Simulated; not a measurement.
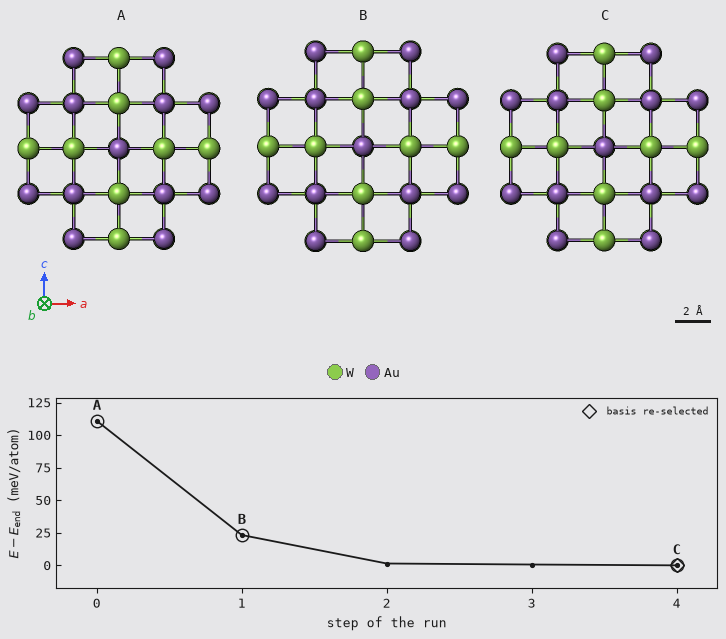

Frames of a relaxation of crystalline WAu (built on the rock salt_225 type) (coarse preliminary run), marked on the history of the run. Style: ball-and-stick. Shown: the conventional cell (4 times the calculation's cell), along the b axis. Lengths and directions refer to the drawn axes.

Case: rock salt type (Fm-3m, No. 225).

The calculation used DFT PBE, scalar-relativistic, plane waves, PAW.

Input file:
```yaml
crystal:
  lattice:
    - [0.0, 2.5953674581, 2.5953674581]
    - [2.5953674581, 0.0, 2.5953674581]
    - [2.5953674581, 2.5953674581, 0.0]
  atoms:
    - { symbol: W, position: [0.0, 0.0, 0.0] }
    - { symbol: Au, position: [0.5, 0.5, 0.5] }
basis:
  ecutwfc: 420
kpoints:
  mp_grid: { grid: [6, 6, 6] }
hamiltonian:
  xc: pbe
scf:
  occupations: { method: gaussian, width: 0.1 }
  lower_state_search: "off"
output:
  forces: true
  stress: true
  eigenvalues: true
relax:
  adjacent_minimum: "off"
  f_tol: 0.04
  max_steps: 70
  cell: { stress_tol: 0.4 }
```

Launched with:
```bash
dft run input.yaml --threads 1 --pin off --max-ram 2560MiB --backend cpu --events-out ev --progress --plain --runs-dir out
```

Describe the path.

The energy falls by 111 meV per atom in 3 accepted moves (4 points after the start). All forces vanish by symmetry, so only the cell relaxes. The pressure goes from 22.06 to 0.12 GPa. At 1 point the geometry stayed and the basis and grid were re-selected for the new cell (energy shift of 0.6 meV per atom at most each time). No atom moves by more than 0.005 Å relative to the cell. The volume changes by +10.1 %, with a = b = c 5.191 → 5.359 Å (+3.2 %). Near-neighbour distances that change, for instance: W1–Au2 2.595 → 2.680 Å. The space group stays Fm-3m (No. 225). Energy changes below include the shifts from bases selected anew. From step 0 to 1: volume +15.3 %, energy −87.6 meV per atom. From step 1 to 4: volume −4.6 %, energy −23.3 meV per atom.

The PBE cell relaxation behind this (2 atoms in its input) took 4.6 s of wall time on one thread of Arm Neoverse V2, with a peak memory of 0.3 GiB. The host was shared with other jobs. The program was a development build.
